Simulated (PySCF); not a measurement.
**Run report: C3H4ClFN2Si, excited-state calculation**

- system: C3H4ClFN2Si, SMILES Fc1nccn1[SiH2]Cl
- method: TDDFT PBE0/def2-SVPD, vertical, gas phase, core orbitals frozen in the response (PySCF 2.14.0)

The geometry comes from this level: GFN2-xTB.

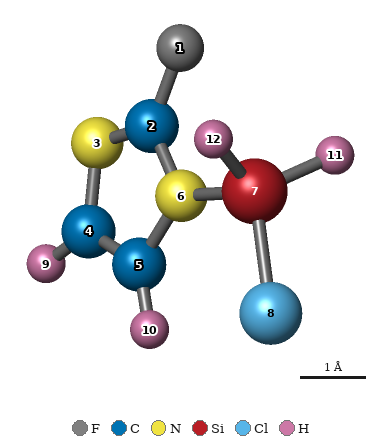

Fig. 1: The structure as given in the input (ball-and-stick view, seen at a tilt; atoms are numbered from 1 in the order of the input). Bond lengths as drawn: Cl–Si 2.00 Å, C–C 1.36 Å, C–F 1.32 Å, C–H 1.07 Å, C–N 1.29 to 1.38 Å, H–Si 1.46 Å and N–Si 1.76 Å.

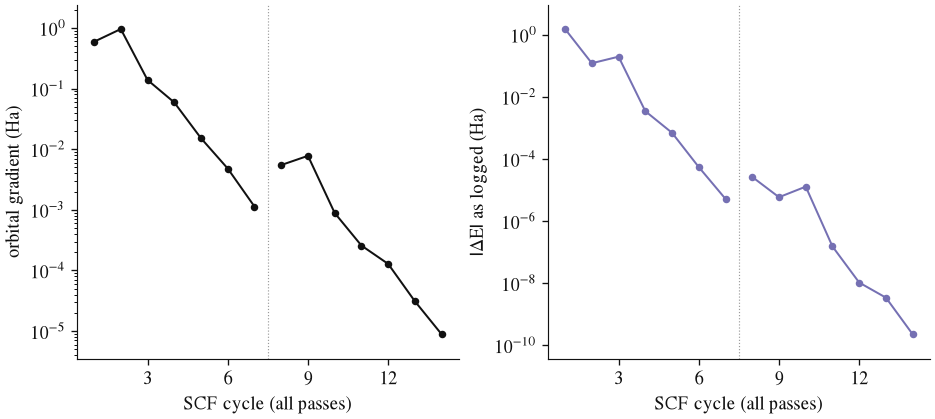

Fig. 2: Convergence of the self-consistent field: orbital gradient and size of the energy change against the SCF cycle. The dotted line marks the change from a coarse to the final integration grid. The first 7 cycles use a coarse grid, the final grid takes over at cycle 8, and the field converges after 14 cycles in all.

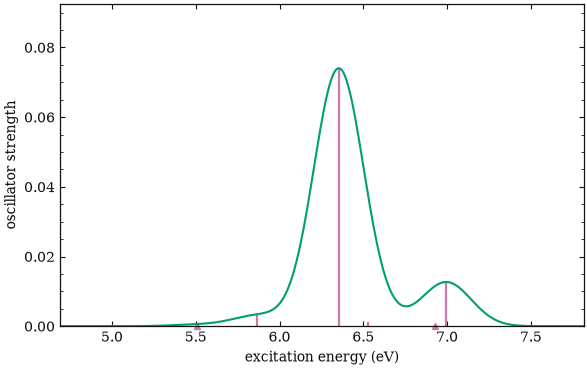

Fig. 3: Computed excitations as sticks (degenerate states added up, dark ones marked on the axis), with a Gaussian envelope of 0.35 eV full width at half maximum, scaled to the tallest. Of the 6 states the lowest lies at 5.51 eV (f = 0.000); the strongest line is at 6.35 eV, or 195 nm (f = 0.074).

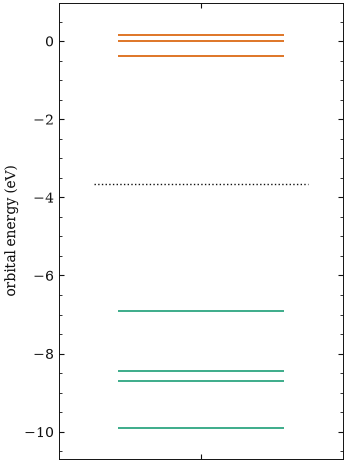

Fig. 4: Orbital energies near the frontier; the dotted line parts filled from empty levels, and levels within 0.02 eV of each other stand side by side. Highest filled −6.92 eV, lowest empty −0.39 eV, 6.53 eV apart.

The input that produced these results follows, with the program's output.

**The input**
```
{"job": {"kind": "uv", "xc": "PBE0", "basis": "def2-SVPD", "nstates": 6, "ntriplets": 2}, "charge": 0, "multiplicity": 1}
F     -0.180360     1.937416    -1.350682
C     -0.712083     0.958670    -0.633859
N     -1.967707     0.778283    -0.420756
C     -2.014282    -0.345556     0.364258
C     -0.759667    -0.805526     0.595450
N      0.112917     0.045764    -0.056511
Si     1.868645     0.065389    -0.158261
Cl     2.499077    -1.497048     0.912178
H     -2.956151    -0.728901     0.698276
H     -0.399035    -1.644015     1.152523
H      2.206673    -0.086513    -1.566416
H      2.303171     1.321352     0.437774
```

The first line tells a small driver script what to run in PySCF; the rest is the geometry in Å.

Run as:
```bash
OMP_NUM_THREADS=1 python <driver script> task.json out
```

**The program's output**
```
coarse grid: 12200 points
cycle   1  E = -1074.5472301340  dE =  1.527e+00  |g| = 5.930e-01  |ddm| = 6.222e+00
cycle   2  E = -1074.4262368977  dE =  1.210e-01  |g| = 9.615e-01  |ddm| = 2.815e+00
cycle   3  E = -1074.6229725720  dE = -1.967e-01  |g| = 1.389e-01  |ddm| = 2.014e+00
cycle   4  E = -1074.6264359797  dE = -3.463e-03  |g| = 5.916e-02  |ddm| = 2.737e-01
cycle   5  E = -1074.6271316075  dE = -6.956e-04  |g| = 1.519e-02  |ddm| = 1.147e-01
cycle   6  E = -1074.6271863672  dE = -5.476e-05  |g| = 4.803e-03  |ddm| = 3.629e-02
cycle   7  E = -1074.6271915444  dE = -5.177e-06  |g| = 1.134e-03  |ddm| = 8.010e-03
final grid: 112376 points
cycle   8  E = -1074.7459996992  dE = -2.636e-05  |g| = 5.485e-03  |ddm| = 1.244e-01
cycle   9  E = -1074.7459938225  dE =  5.877e-06  |g| = 7.785e-03  |ddm| = 3.238e-02
cycle  10  E = -1074.7460066828  dE = -1.286e-05  |g| = 8.869e-04  |ddm| = 1.685e-02
cycle  11  E = -1074.7460068349  dE = -1.522e-07  |g| = 2.575e-04  |ddm| = 1.357e-03
cycle  12  E = -1074.7460068454  dE = -1.048e-08  |g| = 1.282e-04  |ddm| = 6.166e-04
cycle  13  E = -1074.7460068488  dE = -3.421e-09  |g| = 3.099e-05  |ddm| = 3.007e-04
cycle  14  E = -1074.7460068491  dE = -2.260e-10  |g| = 8.839e-06  |ddm| = 5.950e-05
converged SCF energy = -1074.7460068491

Static polarisability (au): isotropic 81.669, principal 58.911 86.067 100.028

Singlet excitations
state   eV       nm        f      main configurations
  1   5.5084    225.1   0.00046   H->L 0.99
  2   5.8664    211.3   0.00308   H->L+1 0.99
  3   6.3520    195.2   0.07404   H->L+2 0.93
  4   6.5281    189.9   0.00123   H->L+3 0.98
  5   6.9254    179.0   0.00014   H-1->L+2 0.95
  6   6.9956    177.2   0.01265   H->L+4 0.89

Triplet excitations (Tamm-Dancoff, eV): 4.3924 5.4548
```

**Summary**

```tsv
quantity	value
outcome	converged
total energy	−1074.746007 hartree
HOMO	−6.92 eV
LUMO	−0.39 eV
dipole moment	3.09 D
mean polarisability	81.67 a.u.
lowest singlet excitation	5.51 eV
hardware	1 CPU thread, shared host
wall time	30 s
peak memory	0.86 GiB
```

Hardware: one thread of Arm Neoverse V1. The machine was shared with other jobs.
